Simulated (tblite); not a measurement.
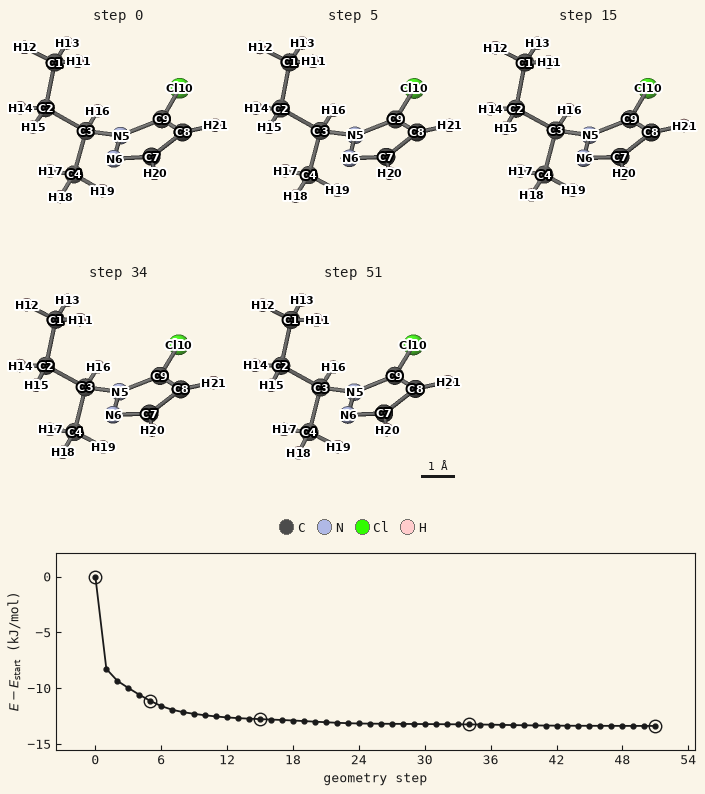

Frames of a relaxation of C$_{7}$H$_{11}$ClN$_{2}$, marked on the history of the run. The picture is a ball-and-stick view, seen at a tilt.

These are results of tblite 0.8.0, GFN2-xTB geometry optimisation, gas phase, not measurements. 

**Describe the path.**

The energy falls by 13.4 kJ/mol in 51 geometry steps. The atom that moves furthest after the best rigid fit is H11 (0.14 Å). Largest moves by element: H 0.14 Å, C 0.07 Å, N 0.06 Å, Cl 0.04 Å. Among the contacts that change: N5–C9 1.375 → 1.350 Å, N6–C7 1.343 → 1.318 Å, C2–C3 1.554 → 1.532 Å, N5–N6 1.350 → 1.329 Å. Among the angles between lasting bonds that change: C3–C4–H18 112.5° → 109.5°, C2–C3–H16 106.8° → 109.7°, C2–C3–N5 112.3° → 109.4°. From step 0 to 5: C9 moves most (0.04 Å), energy −11.1 kJ/mol. From step 5 to 15: H atoms move most (0.05 Å), energy −1.64 kJ/mol. From step 15 to 34: H12 moves most (0.05 Å), energy −0.47 kJ/mol. From step 34 to 51: H11 moves most (0.06 Å), energy −0.14 kJ/mol.

| step | E − E(0), kJ/mol |
| --- | --- |
| 0 | 0.00 |
| 1 | -8.26 |
| 2 | -9.33 |
| 3 | -9.97 |
| 4 | -10.57 |
| 5 | -11.13 |
| 6 | -11.59 |
| 7 | -11.92 |
| 8 | -12.14 |
| 9 | -12.29 |
| 10 | -12.42 |
| 12 | -12.61 |
| 14 | -12.72 |
| 16 | -12.80 |
| 19 | -12.94 |
| 21 | -13.04 |
| 23 | -13.13 |
| 25 | -13.17 |
| 27 | -13.18 |
| 29 | -13.20 |
| 32 | -13.22 |
| 34 | -13.23 |
| 36 | -13.26 |
| 38 | -13.30 |
| 40 | -13.33 |
| 42 | -13.35 |
| 45 | -13.36 |
| 47 | -13.37 |
| 49 | -13.37 |
| 51 | -13.37 |
